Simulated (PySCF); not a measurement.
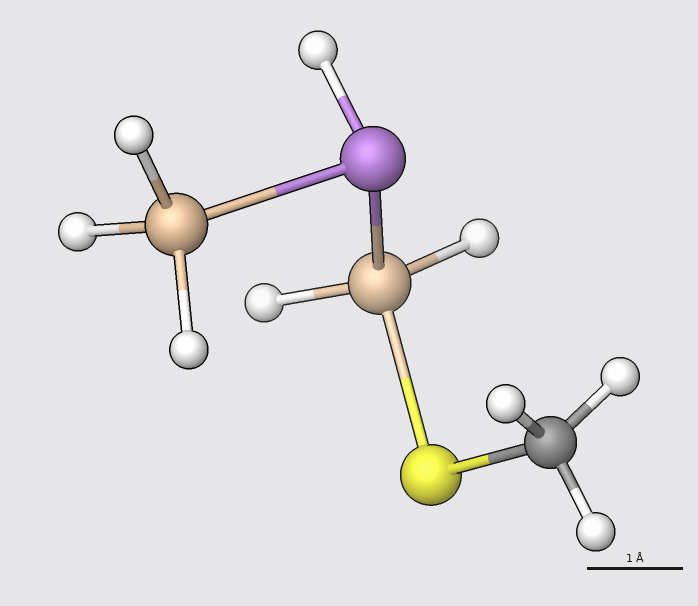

Ball-and-stick drawing of a structure. Colours: carbon grey, sulfur yellow, silicon light orange, arsenic purple, hydrogen white.

Computed geometry: GFN2-xTB optimisation. No frequency run is at hand to confirm it as a minimum.

**Count the atoms of each element.**

CH₉AsSSi₂, 14 atoms: 1 carbon, 9 hydrogen, 1 arsenic, 1 sulfur and 2 silicon.

**Give a SMILES string for it.**

CS[SiH2][AsH][SiH3]

**How many bonds of each kind are drawn?**

5 Si–H, 3 C–H, 2 As–Si, 1 C–S, 1 S–Si, 1 As–H.

**Does it have rings?**

It has no ring.

**Name some functional groups or characteristic bonds that it holds.**

Among them: Si–H bond.

The parts below concern this one geometry. Atoms keep their numbers from picture to picture.

**Geometry**

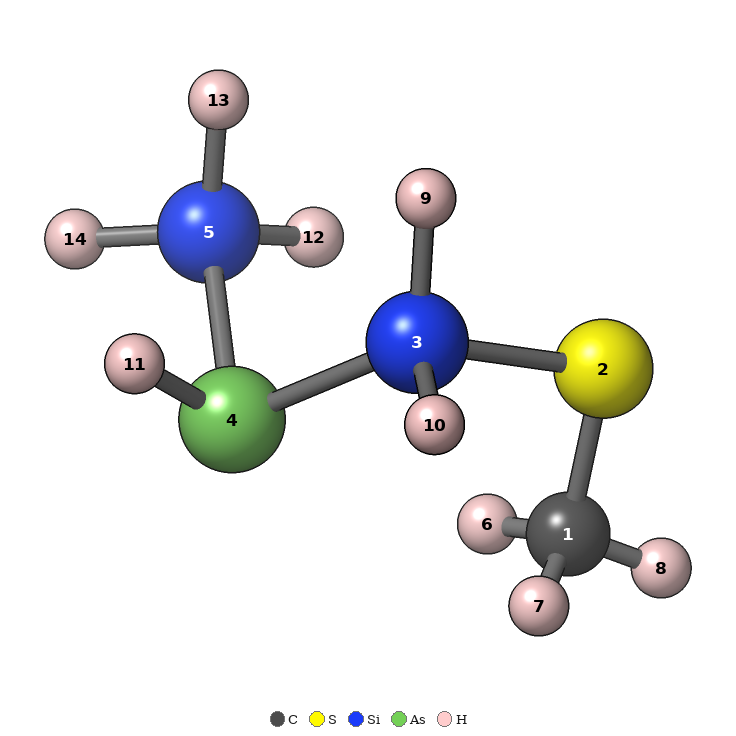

Numbered structure. No frequency run is at hand to confirm it as a minimum.

What are the angles C1–S2–Si3, S2–C1–H6, S2–C1–H7, S2–C1–H8, Si3–As4–Si5, Si3–As4–H11, As4–Si3–H9, As4–Si3–H10, As4–Si5–H12, As4–Si5–H13, As4–Si5–H14, Si5–As4–H11?

```
      angle  degrees
  C1–S2–Si3     99.1
   S2–C1–H6    109.6
   S2–C1–H7    109.9
   S2–C1–H8    107.2
Si3–As4–Si5     98.1
Si3–As4–H11     91.1
 As4–Si3–H9    119.6
As4–Si3–H10    110.5
As4–Si5–H12    109.4
As4–Si5–H13    114.2
As4–Si5–H14    108.7
Si5–As4–H11     93.4
```

**NMR shielding**

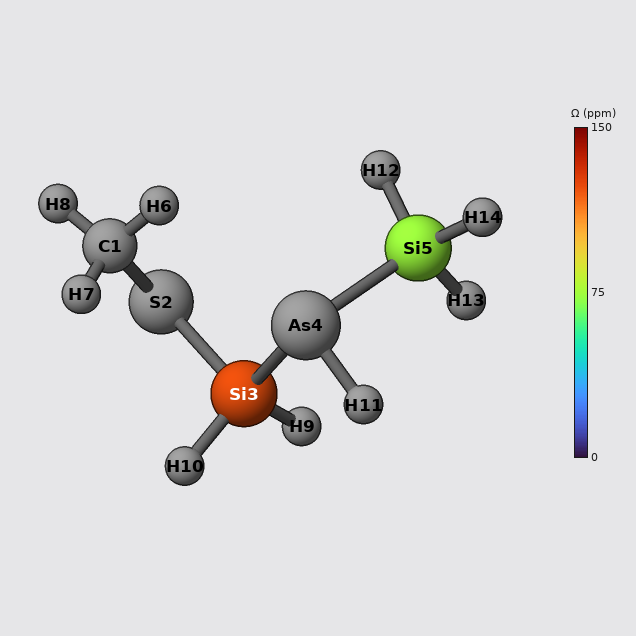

The Si atoms are coloured by the span of their shielding tensor. No frequency run is at hand to confirm it as a minimum. Properties computed with GIAO PBE0/pcSseg-1 NMR shielding, non-relativistic, gas phase (PySCF 2.14.0). Principal shieldings σ11 ≤ σ22 ≤ σ33, span Ω = σ33 − σ11, skew κ = 3(σiso − σ22)/Ω.

**Which Si atom has the most anisotropic shielding?**

Si3, with a span of 122 ppm.

Give the shielding tensors of the Si atoms.

| atom | σ11 | σ22 | σ33 | σiso | Ω | κ |
| --- | --- | --- | --- | --- | --- | --- |
| Si3 | 303.4 | 371.1 | 425.7 | 366.8 | 122.3 | −0.11 |
| Si5 | 395.5 | 431.7 | 469.3 | 432.2 | 73.9 | 0.02 |

Shieldings and span in ppm.

**Polarisability**

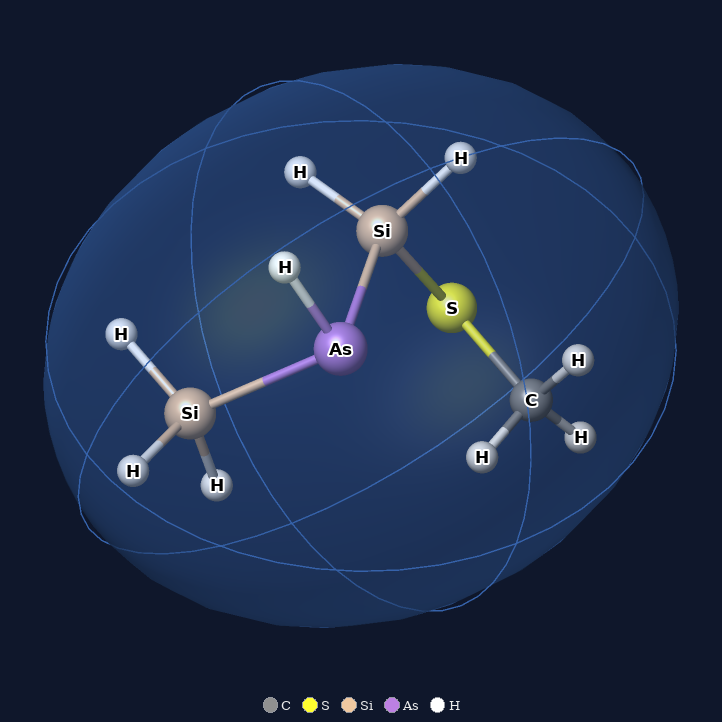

The ellipsoid shows the static dipole polarisability: its half-axes are proportional to the principal values. No frequency run is at hand to confirm it as a minimum. Computed with PBE0/def2-SVPD (PySCF 2.14.0).

**How large and how anisotropic is the polarisability?**

Principal values 112.5, 115.1, 141.0 bohr³; mean 122.9 bohr³ (18.21 Å³); anisotropy 27.3 bohr³, so the longest axis is 1.25 times the shortest.

**Excitation**

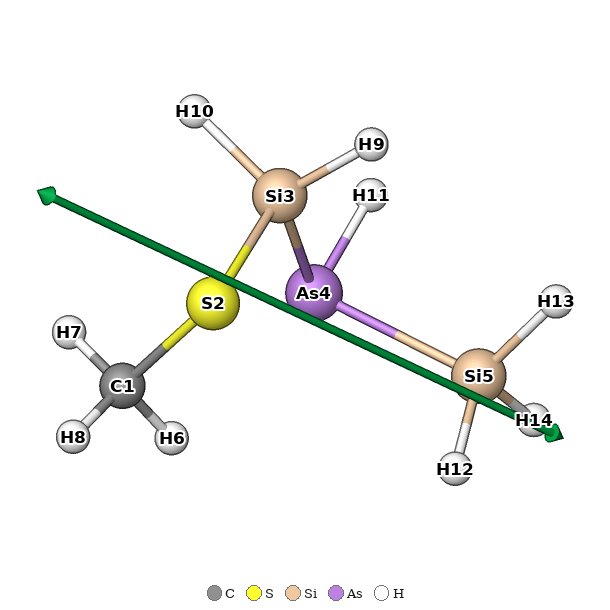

The double arrow shows the direction of the transition dipole to excited singlet state 1 (its length means nothing). No frequency run is at hand to confirm it as a minimum. Method: TDDFT PBE0/def2-SVPD, vertical, gas phase, core orbitals frozen in the response (PySCF 2.14.0).

**Give its energy, strength and character.**

5.19 eV (239 nm), oscillator strength 0.018, mainly HOMO → LUMO+1 (weight 0.75); transition dipole 0.94 D.

**Quadrupole coupling**

No frequency run is at hand to confirm it as a minimum. Electric field gradients from the ground-state density, PBE0/pcSseg-1 (PySCF 2.14.0), non-relativistic apart from any core potentials.

Give the largest field-gradient component, the quadrupole coupling constant and the asymmetry for 33S at S2 (Q = −67.81 mb), 75As at As4 (Q = 314 mb), 2H at H6 (Q = 2.86 mb), 2H at H7 (Q = 2.86 mb).

```tsv
atom	V_zz (a.u.)	e²qQ/h (MHz)	η
S2	−2.389	38.1	0.76
As4	−1.707	−126.0	0.43
H6	0.304	0.205	0.04
H7	0.311	0.209	0.04
```

The geometry is semi-empirical. Around As, Si such bond lengths and angles can be off by a tenth of an ångström or more and by several degrees, and values that hang on the shape move with them.

Wall time of the runs with 14 atoms in the input: PBE0/pcSseg-1 NMR shielding, 29 s; TDDFT PBE0/def2-SVPD, 32 s. They ran on one thread of Intel Xeon Platinum 8488C. The times give a sense of scale, and aren't a controlled comparison. The hosts were shared, so the times are rough.
